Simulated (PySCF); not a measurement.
# CH3GeN: NMR shieldings, spin-spin couplings, relativistic core levels

Wanted: NMR shieldings, spin-spin couplings, relativistic core levels for CH3GeN (`N#[C][GeH3]`).

Programs: PySCF 2.14.0, with routines of our own; each step states its level. All values are computed. Atoms count from 0.

## (1) The system as given

6 atoms, charge 0, multiplicity 1; geometry from: GFN2-xTB.

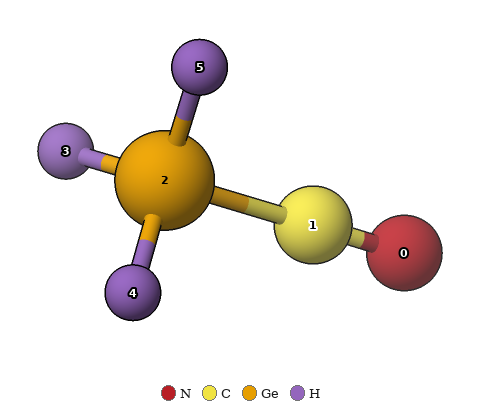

The starting geometry (nitrogen red, carbon yellow, germanium amber, hydrogen purple).

## (2) Relaxing the molecule at PBE0-D3(BJ)/def2-SVP

What the job is given:

```
{"job": {"xc": "PBE0", "basis": "def2-SVP", "d3": "d3bj", "grid": 1, "maxiter": 30, "shake": 0.01, "kind": "geom"}, "charge": 0, "multiplicity": 1}
N      2.466970    -0.015830     0.052660
C      1.296410     0.000900     0.022050
Ge    -0.623800    -0.004290    -0.025110
H     -1.005500     1.272710    -0.659490
H     -1.028900    -1.193220    -0.824730
H     -1.081020    -0.090290     1.389950
```

Run with:

```console
$ OMP_NUM_THREADS=1 python heavy_run.py task.json out
```

One launch serves the whole session: the jobs run in the order shown.

Log:

```text
step   0  E = -2170.92639886  max force = 0.031165
step   1  E = -2170.92734812  max force = 0.018633
step   2  E = -2170.92811132  max force = 0.006083
step   3  E = -2170.92871667  max force = 0.007258
step   4  E = -2170.92901905  max force = 0.005328
step   5  E = -2170.92907569  max force = 0.001351
step   6  E = -2170.92908148  max force = 0.000117
optimisation converged
```

It took 12 s on 1 thread of Arm Neoverse V1, shared host; peak memory 0.32 GiB.

Step by step:

```tsv
step	energy from step 0 (eV)	largest force component (eV/Å)
0	0.0000	1.6026
1	-0.0258	0.9581
2	-0.0466	0.3128
3	-0.0631	0.3732
4	-0.0713	0.2740
5	-0.0728	0.0695
6	-0.0730	0.0060
```

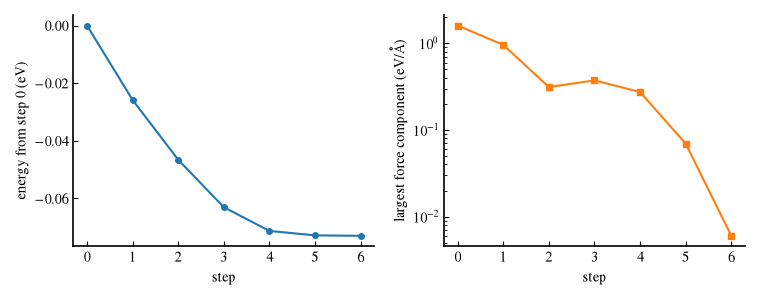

Energy and largest force along the relaxation.

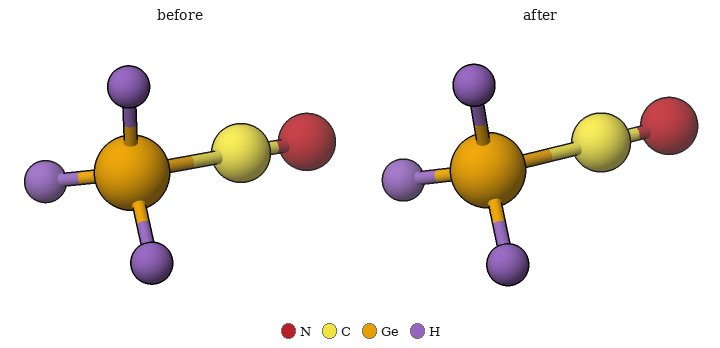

Before and after, at one scale.

Close pairs (by a distance rule), those that changed most:

```tsv
bond	before (Å)	after (Å)	change (Å)
Ge2–H3	1.476	1.531	+0.054
Ge2–H4	1.489	1.531	+0.042
Ge2–H5	1.490	1.531	+0.041
N0–C1	1.171	1.159	-0.012
C1–Ge2	1.921	1.925	+0.004
```

The end geometry stands in the next job.

```tsv
at the end point	value
point group (found at 0.08 Å tolerance)	C3v
rotational constants (GHz, main isotopes)	78.018, 3.595, 3.595
dipole moment (D)	3.72
```

## (3) NMR shieldings: PBE0/pcJ-2 Ge:dyall-v3z (triple-zeta basis), spin–orbit

What the job is given:

```
{"job": {"kind": "hnmr", "xc": "PBE0", "basis": {"default": "pcJ-2", "Ge": "dyall-v3z"}, "rel": "so"}, "charge": 0, "multiplicity": 1}
N      2.468229     0.205690     0.026087
C      1.313228     0.108584     0.009570
Ge    -0.604772    -0.056682    -0.015901
H     -1.156658     1.210120    -0.674098
H     -0.933989    -1.310567    -0.829857
H     -1.061596    -0.187365     1.439191
```

With the program's defaults for keys left out, this is: PBE0/pcJ-2 Ge:dyall-v3z GIAO NMR shielding, X2C with spin-orbit coupling, screened-nuclear two-electron part, Gaussian nuclei, gas phase.

Log:

```text
spin-free SCF
coarse grid: 25136 points
cycle   1  E = -2193.1662821575  dE =  8.644e-02  |g| = 5.574e-01  |ddm| = 1.617e+00
cycle   2  E = -2193.0221947535  dE =  1.441e-01  |g| = 1.042e+00  |ddm| = 6.339e-01
cycle   3  E = -2193.2038640833  dE = -1.817e-01  |g| = 1.939e-01  |ddm| = 4.691e-01
cycle   4  E = -2193.2093073941  dE = -5.443e-03  |g| = 1.004e-01  |ddm| = 1.030e-01
cycle   5  E = -2193.2107856457  dE = -1.478e-03  |g| = 1.010e-02  |ddm| = 3.510e-02
cycle   6  E = -2193.2108122083  dE = -2.656e-05  |g| = 1.719e-03  |ddm| = 7.204e-03
cycle   7  E = -2193.2108127132  dE = -5.049e-07  |g| = 4.906e-04  |ddm| = 1.227e-03
final grid: 51360 points
cycle   8  E = -2193.2107631849  dE = -3.211e-07  |g| = 3.506e-03  |ddm| = 7.554e-04
cycle   9  E = -2193.2107628739  dE =  3.110e-07  |g| = 1.617e-03  |ddm| = 8.141e-04
cycle  10  E = -2193.2107622029  dE =  6.710e-07  |g| = 2.391e-03  |ddm| = 1.410e-03
cycle  11  E = -2193.2107632509  dE = -1.048e-06  |g| = 4.300e-04  |ddm| = 9.814e-04
cycle  12  E = -2193.2107632742  dE = -2.331e-08  |g| = 1.740e-05  |ddm| = 1.287e-04
cycle  13  E = -2193.2107632743  dE = -8.367e-11  |g| = 2.368e-06  |ddm| = 1.255e-05
converged SCF energy = -2193.2107632743
two-component SCF
cycle   1  E = -2193.1727599257  dE = -2.193e+03  |FDS-SDF| = 1.866e+01
cycle   2  E = -2193.2545887728  dE = -8.183e-02  |FDS-SDF| = 7.150e-02
cycle   3  E = -2193.2546443833  dE = -5.561e-05  |FDS-SDF| = 2.522e-03
cycle   4  E = -2193.2546449844  dE = -6.010e-07  |FDS-SDF| = 1.470e-03
cycle   5  E = -2193.2546450781  dE = -9.377e-08  |FDS-SDF| = 4.898e-04
cycle   6  E = -2193.2546450953  dE = -1.716e-08  |FDS-SDF| = 7.475e-05
converged, E = -2193.2546450953

Field gradients (au) and densities at the nuclei (bohr^-3)
atom        Vxx        Vyy        Vzz        centre      nuclear mean
  0 N      0.5456     0.5460    -1.0916        206.749        206.740
  1 C      0.2061     0.2061    -0.4122        127.026        127.022
  2 Ge    -0.6510    -0.6517     1.3027      31523.406      31161.865
  3 H     -0.0628    -0.0656     0.1284          0.412          0.412
  4 H     -0.0628    -0.0656     0.1283          0.412          0.412
  5 H     -0.0627    -0.0656     0.1283          0.412          0.412
without picture change
  2 Ge                           1.3476                     53783.738

Core orbital energies (eV)
atom   shell        mean    spread
  2 Ge 1s       -11007.196   0.000
  2 Ge 2s        -1392.008   0.000
  2 Ge 3s         -177.454   0.000
  2 Ge 4s          -17.736   0.000
  2 Ge 2p1/2     -1236.727   0.000
  2 Ge 2p3/2     -1204.922   0.017
  2 Ge 3p1/2      -125.851   0.000
  2 Ge 3p3/2      -121.501   0.052
  2 Ge 3d3/2       -34.073   0.063
  2 Ge 3d5/2       -33.483   0.096

Shielding tensors (ppm)
atom      isotropic    diamagn.    paramagn.     s11        s22        s33       span
  0 N      -104.00      332.22     -436.22    -310.54    -310.47     309.00     619.53
  1 C        61.06      255.19     -194.13     -54.25     -54.24     291.68     345.93
  2 Ge     1812.29     2647.05     -834.76    1807.01    1807.62    1822.23      15.23
  3 H        26.83       27.51       -0.68      20.37      22.59      37.54      17.17
  4 H        26.83       27.51       -0.67      20.37      22.60      37.53      17.16
  5 H        26.83       27.52       -0.69      20.37      22.60      37.53      17.16
```

Run time: 1.9 min. Hardware: 1 thread of Arm Neoverse V1, shared host; peak memory 1.4 GiB.

Key values:

```tsv
quantity	value
energy from spin-orbit coupling	-0.0439 Eh
```

## (4) Spin-spin couplings: PBE0/pcJ-2 Ge:dyall-v3z (triple-zeta basis), spin–orbit

What the job is given:

```
{"job": {"kind": "hj", "xc": "PBE0", "basis": {"default": "pcJ-2", "Ge": "dyall-v3z"}, "rel": "so", "atoms": [2]}, "charge": 0, "multiplicity": 1}
N      2.468229     0.205690     0.026087
C      1.313228     0.108584     0.009570
Ge    -0.604772    -0.056682    -0.015901
H     -1.156658     1.210120    -0.674098
H     -0.933989    -1.310567    -0.829857
H     -1.061596    -0.187365     1.439191
```

Method: PBE0/pcJ-2 Ge:dyall-v3z indirect spin-spin coupling, X2C with spin-orbit coupling, screened-nuclear two-electron part, Gaussian nuclei, gas phase.

Log:

```text
spin-free SCF
coarse grid: 25136 points
cycle   1  E = -2193.1662821575  dE =  8.644e-02  |g| = 5.574e-01  |ddm| = 1.617e+00
cycle   2  E = -2193.0221947535  dE =  1.441e-01  |g| = 1.042e+00  |ddm| = 6.339e-01
cycle   3  E = -2193.2038640833  dE = -1.817e-01  |g| = 1.939e-01  |ddm| = 4.691e-01
cycle   4  E = -2193.2093073941  dE = -5.443e-03  |g| = 1.004e-01  |ddm| = 1.030e-01
cycle   5  E = -2193.2107856457  dE = -1.478e-03  |g| = 1.010e-02  |ddm| = 3.510e-02
cycle   6  E = -2193.2108122083  dE = -2.656e-05  |g| = 1.719e-03  |ddm| = 7.204e-03
cycle   7  E = -2193.2108127132  dE = -5.049e-07  |g| = 4.906e-04  |ddm| = 1.227e-03
final grid: 51360 points
cycle   8  E = -2193.2107631849  dE = -3.211e-07  |g| = 3.506e-03  |ddm| = 7.554e-04
cycle   9  E = -2193.2107628739  dE =  3.110e-07  |g| = 1.617e-03  |ddm| = 8.141e-04
cycle  10  E = -2193.2107622029  dE =  6.710e-07  |g| = 2.391e-03  |ddm| = 1.410e-03
cycle  11  E = -2193.2107632509  dE = -1.048e-06  |g| = 4.300e-04  |ddm| = 9.814e-04
cycle  12  E = -2193.2107632742  dE = -2.331e-08  |g| = 1.740e-05  |ddm| = 1.287e-04
cycle  13  E = -2193.2107632743  dE = -8.367e-11  |g| = 2.368e-06  |ddm| = 1.255e-05
converged SCF energy = -2193.2107632743
two-component SCF
cycle   1  E = -2193.1727599257  dE = -2.193e+03  |FDS-SDF| = 1.866e+01
cycle   2  E = -2193.2545887728  dE = -8.183e-02  |FDS-SDF| = 7.150e-02
cycle   3  E = -2193.2546443833  dE = -5.561e-05  |FDS-SDF| = 2.522e-03
cycle   4  E = -2193.2546449844  dE = -6.010e-07  |FDS-SDF| = 1.470e-03
cycle   5  E = -2193.2546450781  dE = -9.377e-08  |FDS-SDF| = 4.898e-04
cycle   6  E = -2193.2546450953  dE = -1.716e-08  |FDS-SDF| = 7.475e-05
converged, E = -2193.2546450953

Indirect spin-spin couplings
  i        j     bonds      J/Hz   K/1e19 T2/J   anisotropy/Hz
  2  73Ge   0  15N    2       -2.04      -47.95         3.5
  2  73Ge   1  13C    1      -18.33      173.38       -30.2
  2  73Ge   3   1H    1     -112.74      268.25       -18.5
  2  73Ge   4   1H    1     -112.60      267.91       -18.5
  2  73Ge   5   1H    1     -112.63      267.99       -18.5
```

It took 91 s on 1 thread of Arm Neoverse V1, shared host; peak memory 1.1 GiB.

In short:

```tsv
quantity	value
energy from spin-orbit coupling	-0.0439 Eh
```

## (5) Relativistic core levels: PBE0/pcJ-2 Ge:dyall-v3z (triple-zeta basis), spin–orbit

What the job is given:

```
{"job": {"kind": "hxps", "xc": "PBE0", "basis": {"default": "pcJ-2", "Ge": "dyall-v3z"}, "rel": "so", "holes": [[2, "2p"]]}, "charge": 0, "multiplicity": 1}
N      2.468229     0.205690     0.026087
C      1.313228     0.108584     0.009570
Ge    -0.604772    -0.056682    -0.015901
H     -1.156658     1.210120    -0.674098
H     -0.933989    -1.310567    -0.829857
H     -1.061596    -0.187365     1.439191
```

With the program's defaults for keys left out, this is: PBE0/pcJ-2 Ge:dyall-v3z core ionisation, delta-SCF with one localised hole, X2C with spin-orbit coupling, screened-nuclear two-electron part, Gaussian nuclei, gas phase.

Log:

```text
spin-free SCF
coarse grid: 25136 points
cycle   1  E = -2193.1662821575  dE =  8.644e-02  |g| = 5.574e-01  |ddm| = 1.617e+00
cycle   2  E = -2193.0221947535  dE =  1.441e-01  |g| = 1.042e+00  |ddm| = 6.339e-01
cycle   3  E = -2193.2038640833  dE = -1.817e-01  |g| = 1.939e-01  |ddm| = 4.691e-01
cycle   4  E = -2193.2093073941  dE = -5.443e-03  |g| = 1.004e-01  |ddm| = 1.030e-01
cycle   5  E = -2193.2107856457  dE = -1.478e-03  |g| = 1.010e-02  |ddm| = 3.510e-02
cycle   6  E = -2193.2108122083  dE = -2.656e-05  |g| = 1.719e-03  |ddm| = 7.204e-03
cycle   7  E = -2193.2108127132  dE = -5.049e-07  |g| = 4.906e-04  |ddm| = 1.227e-03
final grid: 51360 points
cycle   8  E = -2193.2107631849  dE = -3.211e-07  |g| = 3.506e-03  |ddm| = 7.554e-04
cycle   9  E = -2193.2107628739  dE =  3.110e-07  |g| = 1.617e-03  |ddm| = 8.141e-04
cycle  10  E = -2193.2107622029  dE =  6.710e-07  |g| = 2.391e-03  |ddm| = 1.410e-03
cycle  11  E = -2193.2107632509  dE = -1.048e-06  |g| = 4.300e-04  |ddm| = 9.814e-04
cycle  12  E = -2193.2107632742  dE = -2.331e-08  |g| = 1.740e-05  |ddm| = 1.287e-04
cycle  13  E = -2193.2107632743  dE = -8.367e-11  |g| = 2.368e-06  |ddm| = 1.255e-05
converged SCF energy = -2193.2107632743
two-component SCF
cycle   1  E = -2193.1727599257  dE = -2.193e+03  |FDS-SDF| = 1.866e+01
cycle   2  E = -2193.2545887728  dE = -8.183e-02  |FDS-SDF| = 7.150e-02
cycle   3  E = -2193.2546443833  dE = -5.561e-05  |FDS-SDF| = 2.522e-03
cycle   4  E = -2193.2546449844  dE = -6.010e-07  |FDS-SDF| = 1.470e-03
cycle   5  E = -2193.2546450781  dE = -9.377e-08  |FDS-SDF| = 4.898e-04
cycle   6  E = -2193.2546450953  dE = -1.716e-08  |FDS-SDF| = 7.475e-05
converged, E = -2193.2546450953

Field gradients (au) and densities at the nuclei (bohr^-3)
atom        Vxx        Vyy        Vzz        centre      nuclear mean
  0 N      0.5456     0.5460    -1.0916        206.749        206.740
  1 C      0.2061     0.2061    -0.4122        127.026        127.022
  2 Ge    -0.6510    -0.6517     1.3027      31523.406      31161.865
  3 H     -0.0628    -0.0656     0.1284          0.412          0.412
  4 H     -0.0628    -0.0656     0.1283          0.412          0.412
  5 H     -0.0627    -0.0656     0.1283          0.412          0.412
without picture change
  2 Ge                           1.3476                     53783.738

Core orbital energies (eV)
atom   shell        mean    spread
  2 Ge 1s       -11007.196   0.000
  2 Ge 2s        -1392.008   0.000
  2 Ge 3s         -177.454   0.000
  2 Ge 4s          -17.736   0.000
  2 Ge 2p1/2     -1236.727   0.000
  2 Ge 2p3/2     -1204.922   0.017
  2 Ge 3p1/2      -125.851   0.000
  2 Ge 3p3/2      -121.501   0.052
  2 Ge 3d3/2       -34.073   0.063
  2 Ge 3d5/2       -33.483   0.096

hole in 2p3/2 of atom 2
cycle   1  E = -2147.2457867291  dE = -2.147e+03  |FDS-SDF| = 6.564e+00
cycle   2  E = -2147.0970431326  dE =  1.487e-01  |FDS-SDF| = 5.656e+00
cycle   3  E = -2148.2905750113  dE = -1.194e+00  |FDS-SDF| = 7.486e-01
cycle   4  E = -2148.2839966519  dE =  6.578e-03  |FDS-SDF| = 5.459e-01
cycle   5  E = -2148.3474287866  dE = -6.343e-02  |FDS-SDF| = 6.261e-02
cycle   6  E = -2148.3480389633  dE = -6.102e-04  |FDS-SDF| = 1.077e-02
cycle   7  E = -2148.3480688670  dE = -2.990e-05  |FDS-SDF| = 1.405e-03
cycle   8  E = -2148.3480695285  dE = -6.616e-07  |FDS-SDF| = 2.211e-04
cycle   9  E = -2148.3480695537  dE = -2.512e-08  |FDS-SDF| = 1.085e-04
converged, E = -2148.3480695537

Core binding energies (eV)
atom   line    delta-SCF   -orbital   splitting
  2 Ge 2p3/2    1221.966    1204.92    31.804
```

Run time: 64 s. Hardware: 1 thread of Arm Neoverse V1, shared host; peak memory 1.2 GiB.

From this job:

```tsv
quantity	value
energy from spin-orbit coupling	-0.0439 Eh
```

## (6) Summary of results

```
                                                                                         quantity                                                          value
                                                                                      point group                                                            C3v
                                                             rotational constants (main isotopes)                                          78.02, 3.59, 3.59 GHz
energy from spin-orbit coupling (step 3, PBE0/pcJ-2 Ge:dyall-v3z (triple-zeta basis), spin–orbit)                                                     -0.0439 Eh
                     shieldings (step 3, PBE0/pcJ-2 Ge:dyall-v3z (triple-zeta basis), spin–orbit)  N0 -104.0, C1 61.1, Ge2 1812.3, H3 26.8, H4 26.8, H5 26.8 ppm
energy from spin-orbit coupling (step 4, PBE0/pcJ-2 Ge:dyall-v3z (triple-zeta basis), spin–orbit)                                                     -0.0439 Eh
       largest reduced coupling (step 4, PBE0/pcJ-2 Ge:dyall-v3z (triple-zeta basis), spin–orbit)                       Ge2–H3: J = -112.7 Hz, K = 268·10¹⁹ T²/J
       Ge2 2p3/2 binding energy (step 5, PBE0/pcJ-2 Ge:dyall-v3z (triple-zeta basis), spin–orbit)                                     1222.0 eV, 2p1/2 1253.8 eV
energy from spin-orbit coupling (step 5, PBE0/pcJ-2 Ge:dyall-v3z (triple-zeta basis), spin–orbit)                                                     -0.0439 Eh
```

**Reading.** The optimisation took 6 steps and gained 0.073 eV; among the close pairs (by a distance rule), Ge2–H3 changed most, from 1.476 to 1.531 Å. In step 3, N0 has the widest tensor, 620 ppm.
